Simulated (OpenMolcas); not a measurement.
# BSiH2ClO (SMILES ClB1O[SiH2]1) at RI-MP2/3-21G (RICD fitting)

Aim: the energy change on altering one bond length of BSiH2ClO at RI-MP2/3-21G (RICD fitting), from 2 runs. 

Program for the calculation: OpenMolcas 26.06.

12 further runs of the same task are left out: 2 that didn't finish, 10 set aside as unsound or not needed.

## (1) The structure to begin with

BSiH2ClO: 6 atoms, total charge 0, spin state singlet. As SMILES, `ClB1O[SiH2]1`. The shape is that of a GFN2-xTB optimisation.

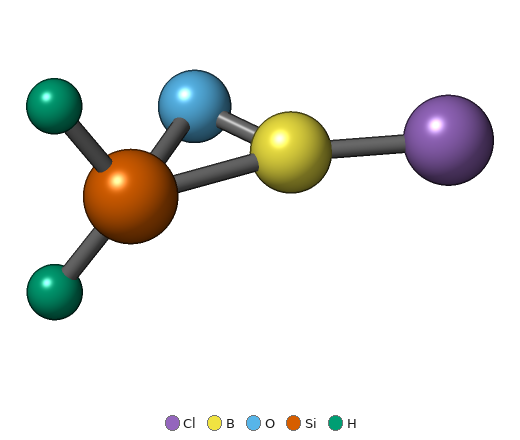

Viewed from a chosen angle; chlorine purple, boron yellow, oxygen blue, silicon orange, hydrogen teal.

## (2) Energy and forces at RI-MP2/3-21G (RICD fitting)

The input, mol.xyz:

```xyz
6

Cl    -0.120440    -2.687650     0.477090
B     -0.103780    -1.026170     0.157570
O     -1.017470    -0.199200    -0.342820
Si     0.450510     0.776260     0.016880
H      0.808540     1.356590    -1.269930
H     -0.017360     1.780180     0.961210
```

The input, mol.input:

```
&GATEWAY
  Coord
  mol.xyz
  Basis
  3-21G
  Group
  NoSym
  RICD
  aCD

&SEWARD

&SCF
  PrOrbitals
  1 2

&MBPT2
  Frozen
  12
  Grdt

&ALASKA
```

The run is started by

```
$ export MOLCAS_MEM=1860
$ pymolcas mol.input > mol.log
```

Standard output:

```text
--- Start Module: gateway ---
[...]
--- Stop Module: gateway /rc=_RC_ALL_IS_WELL_ ---
[...]
      Basis functions           48
[...]
       Convergence after  12 Iterations
[...]
::    Total SCF energy                               -844.8778690062
[...]
      Total spin, S                                     0.0000000000
[...]
      Total electronic charge=   46.000000
      Total            charge=   -0.000000
[...]
--- Start Module: mbpt2 ---
[...]
WARNING!
Default frozen orbitals as non valence orbitals is overwritten by user input.
Default values:   9
[...]
       Reference weight ( Cref**2 )         =        0.89802
::    Total MBPT2 energy                             -845.1582611285
[...]
      Dipole Moment (debye):
      Origin of the operator (angstrom)=   -0.0895   -0.9089    0.1424
                   X=  1.5879E+00               Y=  1.9099E+00               Z=  2.1850E-01           Total=  2.4934E+00
      Quadrupole Moment (debye*angstrom):
[...]
--- Stop Module: mbpt2 /rc=_RC_ALL_IS_WELL_ ---
--- Start Module: alaska ---
[...]
 *              Molecular gradients               *
 **************************************************
  Irreducible representation: a
 ------------------------------------------------------------------------------------------
                              X                       Y                       Z
 ------------------------------------------------------------------------------------------
  CL1              -2.57362455999544E-03    4.26557061033144E-02   -9.22910570317548E-03
  B2               -1.33266179798586E-02    5.31013921546464E-03   -5.89018778199191E-03
  O3                4.72342110503963E-02   -7.35619141470245E-04    1.76699948108210E-02
  SI4              -1.62795725134046E-02   -2.76281484415364E-02   -4.36457802099000E-04
  H5               -1.13213796006749E-02   -7.75307720210261E-03    8.96953896560815E-03
  H6               -3.73301639649326E-03   -1.18490005336005E-02   -1.10837824891790E-02
 ------------------------------------------------------------------------------------------
--- Stop Module: alaska /rc=_RC_ALL_IS_WELL_ ---
[...]
```

Run time: 2.4 s. Hardware: 1 thread of Arm Neoverse V2, shared host.

## (3) The distorted shape, same level

The input, mol.xyz:

```xyz
6

Cl    -0.209950    -2.832736     0.798800
B     -0.193290    -1.171256     0.479280
O     -1.106980    -0.344286    -0.021110
Si     0.361000     0.631174     0.338590
H      0.808540     1.356590    -1.269930
H     -0.106870     1.635094     1.282920
```

The input, mol.input:

```
* BClH2OSi RI-MP2
&GATEWAY
COORD
mol.xyz
BASIS
3-21G
GROUP
NoSym
RICD
ACD
&SEWARD
&SCF
PRORBITALS
1 2
&MBPT2
FROZEN
12
GRDT
&ALASKA
```

The run is started by

```
$ export MOLCAS_MEM=1860
$ pymolcas mol.input > mol.log
```

Standard output:

```text
--- Start Module: gateway ---
[...]
--- Stop Module: gateway /rc=_RC_ALL_IS_WELL_ ---
[...]
      Basis functions           48
[...]
       Convergence after  12 Iterations
[...]
::    Total SCF energy                               -844.8520123175
[...]
      Total spin, S                                     0.0000000000
[...]
      Total electronic charge=   46.000000
      Total            charge=   -0.000000
[...]
--- Start Module: mbpt2 ---
[...]
WARNING!
Default frozen orbitals as non valence orbitals is overwritten by user input.
Default values:   9
[...]
       Reference weight ( Cref**2 )         =        0.89370
::    Total MBPT2 energy                             -845.1366478937
[...]
      Dipole Moment (debye):
      Origin of the operator (angstrom)=   -0.1780   -1.0524    0.4606
                   X=  1.3502E+00               Y=  1.6081E+00               Z=  6.1880E-01           Total=  2.1890E+00
      Quadrupole Moment (debye*angstrom):
[...]
--- Stop Module: mbpt2 /rc=_RC_ALL_IS_WELL_ ---
--- Start Module: alaska ---
[...]
 *              Molecular gradients               *
 **************************************************
  Irreducible representation: a
 ------------------------------------------------------------------------------------------
                              X                       Y                       Z
 ------------------------------------------------------------------------------------------
  CL1              -2.99204509328144E-03    4.13246602567590E-02   -8.91977318628001E-03
  B2               -1.41213488736818E-02    8.32873408390200E-03   -5.51369726542195E-03
  O3                4.70635026652744E-02   -3.87552131147118E-03    1.81526636058740E-02
  SI4              -3.50940721991932E-02   -5.23589173797649E-02    5.67288107797574E-02
  H5                8.64989523397774E-03    1.99598566801831E-02   -5.16696299847057E-02
  H6               -3.50593173311053E-03   -1.33788123296070E-02   -8.77837394920444E-03
 ------------------------------------------------------------------------------------------
--- Stop Module: alaska /rc=_RC_ALL_IS_WELL_ ---
[...]
```

Wall time 2.4 s (1 thread of Arm Neoverse V2, shared host).

## (4) Summary of results

Level: RI-MP2/3-21G (RICD fitting), 12 core orbitals frozen.

| quantity | value |
| --- | --- |
| first shape: total energy | -845.15826 Eh |
| first shape: dipole moment (mean-field density) | 3.38 D |
| first shape: HOMO energy (Hartree–Fock orbitals) | -10.41 eV |
| first shape: LUMO energy (Hartree–Fock orbitals) | 1.81 eV |
| first shape: HOMO–LUMO gap (Hartree–Fock orbitals) | 12.22 eV |
| first shape: correlation energy (12 core orbitals frozen) | -280.4 mEh |
| first shape: largest force on an atom | 2.594 eV/Å |
| distorted shape: total energy | -845.13665 Eh |
| distorted shape: dipole moment (mean-field density) | 3.08 D |
| distorted shape: HOMO energy (Hartree–Fock orbitals) | -10.51 eV |
| distorted shape: LUMO energy (Hartree–Fock orbitals) | 1.48 eV |
| distorted shape: HOMO–LUMO gap (Hartree–Fock orbitals) | 11.99 eV |
| distorted shape: correlation energy (12 core orbitals frozen) | -284.6 mEh |
| distorted shape: largest force on an atom | 4.361 eV/Å |
| energy change with the Si4–H5 bond stretched from 1.456 to 1.820 Å | 0.588 eV |

What this shows: With the Si4–H5 bond stretched from 1.456 to 1.820 Å the energy rises by 0.59 eV (13.6 kcal/mol). The first shape isn't relaxed at this level, so the change isn't measured from a minimum. The largest force (first shape) is 2.59 eV/Å: the shape isn't a stationary point for this species at this level. Mulliken charges (first shape) of the mean-field density run from -0.70 on O3 to +0.92 on Si4; they depend strongly on the basis. Mulliken charges (distorted shape) of the mean-field density run from -0.70 on O3 to +0.82 on Si4.
